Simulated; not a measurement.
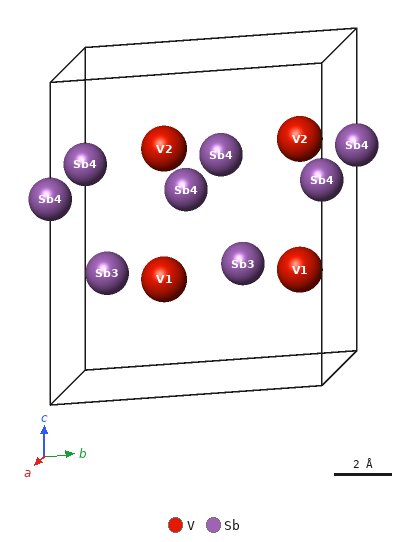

The starting structure (spheres-only view of the 1 × 2 repeat of the cell, with the vacuum cut short, seen slightly off an axis; atoms are numbered from 1 in the order of the input). An atom can appear more than once, as a periodic image.

**Run report: VSb, geometry relaxation (part 1 of 3)**

- system: VSb (4 atoms in the cell)
- method: DFT PBE+D3(BJ), scalar-relativistic, plane waves, PAW, spin-polarised

The structure was made by a generator, so it may or may not be a known phase. Figures and captions count atoms from 1; the log counts them from 0 in places.

**Input**
```yaml
crystal:
  lattice:
    - [4.97292576, 0.0, 0.0]
    - [-2.48646288, 4.30668004, 0.0]
    - [0.0, 0.0, 19.0]
  atoms:
    - { symbol: V, position: [0.33333333, 0.66666667, 0.37447024], spin: 2.0 }
    - { symbol: V, position: [0.33333333, 0.66666667, 0.62552976], spin: 2.0 }
    - { symbol: Sb, position: [0.66666667, 0.33333333, 0.41473684] }
    - { symbol: Sb, position: [0.0, 0.0, 0.58526316] }
  periodic: [true, true, false]
basis:
  ecutwfc: 420
kpoints:
  mp_grid: { grid: [6, 6, 1] }
hamiltonian:
  xc: pbe
  dispersion: d3bj
scf:
  occupations: { method: gaussian, width: 0.1 }
  lower_state_search: "off"
output:
  forces: true
  stress: true
  eigenvalues: true
  populations: true
magnetization:
  spin_polarized: true
relax:
  adjacent_minimum: "off"
  f_tol: 0.04
  max_steps: 70
  cell: { stress_2d_tol: 0.16 }
```

Hardware: 1 thread of Intel Xeon @ 2.50GHz (Skylake/Cascade Lake), 189 GiB of memory available, shared host.

Launch command:
```bash
dft run input.yaml --threads 1 --pin off --max-ram 2560MiB --backend cpu --events-out ev --progress --plain --runs-dir out
```

**Output**
```
Warning: crystal.periodic: the lattice vector that does not repeat stood 0.000° off the slab's normal, 19.000 Å along it as the deck builds it. The run solves the slab on a vector along the normal, 33.340 Å long, with every atom where it was (on the deck's vector they left 14.23 Å outside them, and the widest stretch free of ions among them is 3.24 Å). A fractional position that the run reports is one of the run's cell, which starts as this one, and not of the deck's: it goes into a deck with that cell's vectors. The slab on that cell runs as it stands in a deck that lists each atom with its symbol and moment, types crystal.periodic and leaves out crystal.checkpoint, crystal.saddle_side, crystal.structure_sha256, crystal.space_group, crystal.setting, crystal.reduce_to_primitive, crystal.supercell, crystal.defects and each atom's wyckoff. Where those keys changed the vectors of the plane, lay the indices of each lattice_plane and lattice_line anew on these rows. Along the normal they count this vector already. An outside_sphere can name other atoms there (type this run's as sites). In the order of the run's atom list the slab is: crystal.lattice: [[4.97292576, 0.0, 0.0], [-2.48646288, 4.30668004, 0.0], [0.0, -0.0, 33.340261760000004]]; position: [0.33333333, 0.66666667, 0.21340368024753023]; position: [0.33333333, 0.66666667, 0.3564778682769406]; position: [0.6666666700000001, 0.33333333, 0.23635087260934567]; position: [0.0, 0.0, 0.33353067591512514];
crystal.periodic: the lattice vector that does not repeat stood 0.000° off the slab's normal, 19.000 Å along it as the deck builds it. The run solves the slab on a vector along the normal, 33.340 Å long, with every atom where it was (on the deck's vector they left 14.23 Å outside them, and the widest stretch free of ions among them is 3.24 Å). A fractional position that the run reports is one of the run's cell, which starts as this one, and not of the deck's: it goes into a deck with that cell's vectors. The slab on that cell runs as it stands in a deck that lists each atom with its symbol and moment, types crystal.periodic and leaves out crystal.checkpoint, crystal.saddle_side, crystal.structure_sha256, crystal.space_group, crystal.setting, crystal.reduce_to_primitive, crystal.supercell, crystal.defects and each atom's wyckoff. Where those keys changed the vectors of the plane, lay the indices of each lattice_plane and lattice_line anew on these rows. Along the normal they count this vector already. An outside_sphere can name other atoms there (type this run's as sites). In the order of the run's atom list the slab is: crystal.lattice: [[4.97292576, 0.0, 0.0], [-2.48646288, 4.30668004, 0.0], [0.0, -0.0, 33.340261760000004]]; position: [0.33333333, 0.66666667, 0.21340368024753023]; position: [0.33333333, 0.66666667, 0.3564778682769406]; position: [0.6666666700000001, 0.33333333, 0.23635087260934567]; position: [0.0, 0.0, 0.33353067591512514];
Engine: dft, x86_64-unknown-linux-gnu
Pseudopotentials: kind: paw
Pseudopotential: V, paw, valence charge 13, recommended cutoff 420 eV (normal), V.paw
Pseudopotential: Sb, paw, valence charge 15, recommended cutoff 420 eV (normal), Sb.paw
Functional definition: PBE
  parameter kappa = 0.804
  parameter beta = 0.06672455060314922
  exchange = pbe_x(kappa = kappa, mu = beta*pi^2/3)
  correlation = pbe_c(beta = beta)
Crystal: 4 atoms, lattice volume = 714.042 Å³
Basis set: ecut = 420 eV, 13917 PW (Γ), exchange–correlation on 72×72×450 points (8 copies of the dense FFT grid, shifted against one another)
Bands: 36, of which v1, the nominal top of the filled ones, is band 28 counted from 1 (27 counted from 0)
Symmetry: 12 space group operations
Space group: P-3m1 (ITA 164), of the structure as read, at distance tolerance 8.9e-5 Å
Magnetic group: BNS 164.85 (UNI 1315), of the structure as read, at distance tolerance 8.9e-5 Å
k-points: 7 of 36
Non-local potential: V, projectors of the file, l = 0: 3, l = 1: 2, l = 2: 3, l = 3: 1
Non-local potential: Sb, projectors of the file, l = 0: 2, l = 1: 2, l = 2: 2, l = 3: 2
PAW form: soft (Blöchl's): semilocal exchange-correlation on the pseudo side does not see the compensation charge
PAW one-centre angular grid: V, 590 points (default); XC on 64 Gauss nodes
PAW one-centre angular grid: Sb, 590 points (default); XC on 64 Gauss nodes
Initial density: superposition of atomic densities (neutral atoms: chi_scale 0, normalization atom)
Starting moments: Σ|m| = 4 μB on 2 of 4 sites
Initial wavefunctions: pseudopotential atomic-orbital guess
Functional: x = pbe(κ = 0.804, μ = 0.2195149727645171), c = pbe(β = 0.06672455060314922)
SCF iter   1: F=—  HF=-18788.443560 eV  |F-HF|=—  |Δ(HF+E_count)|=         —  Δρ=3.01e-2 (↑3.01e-2 ↓8.02e-3)  dr2=9.65e0  dr2_m=1.80e0  M=6.076 μB ∫|m|=6.940 μB  β_m=1.00  ethr=3.10e-3  ⟨swp⟩=11.0  Hψ=2508  notcnv=0
preconditioner: auto → LDOS  [metal: Δε(μ)=0.066 eV  Ē_g=3.503 eV  σ=0.100 eV  W_gap=0.35  n_scr=84 (ndim 8)  ℏωp=6.2 eV  f_vac=0.724  D(μ)=4.65/eV (n_scr^D=10)]
spin=Collinear: LDOS preconditioning applied to the charge; magnetization (m = ρ↑ − ρ↓) channel mixes plain (no charge-response kernel on spin).
SCF iter   2: F=—  HF=-18788.125306 eV  |F-HF|=—  |Δ(HF+E_count)|=   3.18e-1  Δρ=1.30e-2 (↑1.30e-2 ↓6.88e-3)  dr2=4.42e0  dr2_m=8.68e-2  M=6.064 μB ∫|m|=7.478 μB  β_m=1.00  ethr=3.10e-3  ⟨swp⟩=3.1  Hψ=877  notcnv=0  defer=19
SCF iter   3: F=—  HF=-18787.940045 eV  |F-HF|=—  |Δ(HF+E_count)|=   1.85e-1  Δρ=1.58e-2 (↑1.58e-2 ↓5.78e-3)  dr2=1.94e0  dr2_m=6.46e-1  M=4.289 μB ∫|m|=6.488 μB  β_m=0.30  ethr=3.10e-3  ⟨swp⟩=3.3  Hψ=803  notcnv=0  defer=19
SCF iter   4: F=—  HF=-18788.071010 eV  |F-HF|=—  |Δ(HF+E_count)|=   1.31e-1  Δρ=4.45e-3 (↑4.45e-3 ↓3.19e-3)  dr2=2.04e-1  dr2_m=5.42e-2  M=4.966 μB ∫|m|=6.950 μB  β_m=0.30  ethr=3.10e-3  ⟨swp⟩=2.1  Hψ=753  notcnv=0  defer=17
SCF iter   5: F=—  HF=-18788.190001 eV  |F-HF|=—  |Δ(HF+E_count)|=   1.19e-1  Δρ=3.03e-3 (↑2.59e-3 ↓3.03e-3)  dr2=6.11e-2  dr2_m=2.61e-2  M=4.912 μB ∫|m|=6.960 μB  β_m=0.30  ethr=3.64e-4  ⟨swp⟩=3.2  Hψ=974  notcnv=0  defer=17
SCF iter   6: F=—  HF=-18788.232915 eV  |F-HF|=—  |Δ(HF+E_count)|=   4.29e-2  Δρ=6.52e-3 (↑6.52e-3 ↓2.32e-3)  dr2=4.15e-1  dr2_m=1.03e-1  M=4.468 μB ∫|m|=6.764 μB  β_m=0.30  ethr=1.09e-4  ⟨swp⟩=3.1  Hψ=1003  notcnv=0  defer=17
SCF iter   7: F=—  HF=-18788.248100 eV  |F-HF|=—  |Δ(HF+E_count)|=   1.52e-2  Δρ=1.43e-3 (↑1.13e-3 ↓1.43e-3)  dr2=5.69e-3  dr2_m=9.76e-3  M=4.819 μB ∫|m|=7.002 μB  β_m=1.00  ethr=1.09e-4  ⟨swp⟩=2.4  Hψ=740  notcnv=0  defer=17
SCF iter   8: F=—  HF=-18788.286683 eV  |F-HF|=—  |Δ(HF+E_count)|=   3.86e-2  Δρ=2.03e-3 (↑2.03e-3 ↓7.24e-4)  dr2=4.05e-2  dr2_m=8.83e-3  M=4.586 μB ∫|m|=6.990 μB  β_m=0.30  ethr=1.02e-5  ⟨swp⟩=3.0  Hψ=1198  notcnv=0  defer=20
SCF iter   9: F=—  HF=-18788.292606 eV  |F-HF|=—  |Δ(HF+E_count)|=   5.92e-3  Δρ=7.36e-4 (↑7.36e-4 ↓4.41e-4)  dr2=2.34e-3  dr2_m=1.95e-3  M=4.631 μB ∫|m|=7.035 μB  β_m=1.00  ethr=1.02e-5  ⟨swp⟩=2.0  Hψ=696  notcnv=0  defer=21
SCF iter  10: F=—  HF=-18788.300977 eV  |F-HF|=—  |Δ(HF+E_count)|=   8.37e-3  Δρ=9.48e-4 (↑9.48e-4 ↓4.23e-4)  dr2=1.41e-2  dr2_m=1.32e-3  M=4.515 μB ∫|m|=7.042 μB  β_m=0.30  ethr=4.18e-6  ⟨swp⟩=3.3  Hψ=1021  notcnv=0  defer=21
SCF iter  11: F=—  HF=-18788.302892 eV  |F-HF|=—  |Δ(HF+E_count)|=   1.91e-3  Δρ=3.75e-4 (↑3.75e-4 ↓2.47e-4)  dr2=1.32e-3  dr2_m=3.67e-4  M=4.536 μB ∫|m|=7.070 μB  β_m=1.00  ethr=4.18e-6  ⟨swp⟩=2.1  Hψ=626  notcnv=0  defer=21
SCF iter  12: F=—  HF=-18788.305337 eV  |F-HF|=—  |Δ(HF+E_count)|=   2.45e-3  Δρ=4.04e-4 (↑4.04e-4 ↓2.42e-4)  dr2=2.79e-3  dr2_m=2.07e-4  M=4.485 μB ∫|m|=7.083 μB  β_m=0.30  ethr=2.36e-6  ⟨swp⟩=2.3  Hψ=636  notcnv=0  defer=21
SCF iter  13: F=—  HF=-18788.306176 eV  |F-HF|=—  |Δ(HF+E_count)|=   8.38e-4  Δρ=1.80e-4 (↑1.80e-4 ↓1.48e-4)  dr2=3.58e-4  dr2_m=9.86e-5  M=4.490 μB ∫|m|=7.093 μB  β_m=1.00  ethr=2.36e-6  ⟨swp⟩=2.1  Hψ=588  notcnv=0  defer=21
SCF iter  14: F=—  HF=-18788.306935 eV  |F-HF|=—  |Δ(HF+E_count)|=   7.59e-4  Δρ=1.46e-4 (↑1.46e-4 ↓1.10e-4)  dr2=4.00e-4  dr2_m=3.93e-5  M=4.467 μB ∫|m|=7.104 μB  β_m=0.30  ethr=6.40e-7  ⟨swp⟩=2.9  Hψ=738  notcnv=0  defer=21
SCF iter  15: F=—  HF=-18788.307265 eV  |F-HF|=—  |Δ(HF+E_count)|=   3.30e-4  Δρ=7.20e-5 (↑6.37e-5 ↓7.20e-5)  dr2=1.28e-5  dr2_m=2.83e-5  M=4.469 μB ∫|m|=7.109 μB  β_m=0.30  ethr=6.40e-7  ⟨swp⟩=2.0  Hψ=588  notcnv=0  defer=21
Mixer restart at iter 15: flushing history
spin-set hold released at iteration 15 (settled: charge residual and site-moment steps within their bounds): the magnetisation degrees of freedom join the quasi-Newton model from the next iteration; the mixer history was flushed
SCF iter  16: F=—  HF=-18788.307402 eV  |F-HF|=—  |Δ(HF+E_count)|=   1.38e-4  Δρ=6.66e-5 (↑6.66e-5 ↓6.14e-5)  dr2=1.93e-5  dr2_m=2.37e-5  M=4.464 μB ∫|m|=7.111 μB  β_m=0.65  ethr=2.29e-8  ⟨swp⟩=3.3  Hψ=865  notcnv=0  defer=21
SCF iter  17: F=—  HF=-18788.307745 eV  |F-HF|=—  |Δ(HF+E_count)|=   3.42e-4  Δρ=6.30e-5 (↑6.30e-5 ↓3.51e-5)  dr2=4.58e-5  dr2_m=9.81e-6  M=4.447 μB ∫|m|=7.116 μB  β_m=0.82  ethr=2.29e-8  ⟨swp⟩=3.0  Hψ=992  notcnv=0  defer=21
SCF iter  18: F=—  HF=-18788.307770 eV  |F-HF|=—  |Δ(HF+E_count)|=   2.53e-5  Δρ=3.24e-5 (↑3.24e-5 ↓1.58e-5)  dr2=4.60e-6  dr2_m=3.19e-6  M=4.441 μB ∫|m|=7.121 μB  β_m=0.71  ethr=2.29e-8  ⟨swp⟩=2.6  Hψ=935  notcnv=0  defer=21
SCF iter  19: F=—  HF=-18788.307773 eV  |F-HF|=—  |Δ(HF+E_count)|=   3.30e-6  Δρ=1.03e-5 (↑4.29e-6 ↓1.03e-5)  dr2=1.92e-6  dr2_m=1.94e-7  M=4.439 μB ∫|m|=7.121 μB  β_m=0.85  ethr=8.21e-9  ⟨swp⟩=3.3  Hψ=958  notcnv=0  defer=21
SCF iter  20: F=—  HF=-18788.307774 eV  |F-HF|=—  |Δ(HF+E_count)|=   1.10e-6  Δρ=1.09e-5 (↑1.09e-5 ↓2.29e-6)  dr2=9.15e-7  dr2_m=2.48e-7  M=4.439 μB ∫|m|=7.123 μB  β_m=0.93  ethr=3.43e-9  ⟨swp⟩=2.1  Hψ=642  notcnv=0  defer=21
SCF iter  21: F=—  HF=-18788.307774 eV  |F-HF|=—  |Δ(HF+E_count)|=   8.17e-8  Δρ=6.15e-6 (↑6.15e-6 ↓1.21e-6)  dr2=3.15e-7  dr2_m=7.00e-8  M=4.439 μB ∫|m|=7.123 μB  β_m=0.80  ethr=1.63e-9  ⟨swp⟩=2.0  Hψ=613  notcnv=0  defer=21
SCF iter  22: F=-18788.307775 eV  HF=-18788.307775 eV  |F-HF|=1.30e-8  |Δ(HF+E_count)|=   4.50e-8  Δρ=1.48e-6 (↑1.48e-6 ↓4.44e-7)  dr2=2.77e-8  dr2_m=2.81e-9  M=4.439 μB ∫|m|=7.123 μB  ethr=1.79e-10  ⟨swp⟩=9.8  Hψ=2496  notcnv=0
SCF 1 converged in 22 iterations: F = -18788.307775 eV  dr2 = 2.77e-8
  greatest PAW one-centre occupation: 0.999 electrons in one spin orbital (limit 2), on the V atom at site 1 (counted from 0), in its partial waves of l = 0
relax step   1: F+E_penalty+E_count = -18788.30777453 eV  Δ(F+E_penalty+E_count) = +0.000e0 eV  max|allowed force component| = 1.016e0 eV/Å  Δτ_max = 0.0000 Å  P = -7.659 N/m  Ω = 714.042 Å³  fix = [c, alpha, beta]  reactions: c +0.000 N/m  (22 SCF iters, dr2 threshold 1.00e-7 eV, accepted)
Crystal: 4 atoms, lattice volume = 679.712 Å³
Basis set: ecut = 420 eV, 13197 PW (Γ), exchange–correlation on 72×72×450 points (8 copies of the dense FFT grid, shifted against one another)
Initial density: handed on by an earlier stage of this run
Starting moments: Σ|m| = 4 μB on 2 of 4 sites; this step starts from the density that it was given
Initial wavefunctions: those handed on with the density
iter 1 solved again at ethr=1.72e-4 eV; its pass at ethr=3.10e-3 eV (dr2=9.65e-2 eV) is discarded
```

Timing: the PBE+D3(BJ) cell relaxation behind this (4 atoms in its input) took 24 min of wall time on one thread of Intel Xeon at 2.5 GHz (Skylake/Cascade Lake). The machine was shared, so the time is rough. The program was a development build.
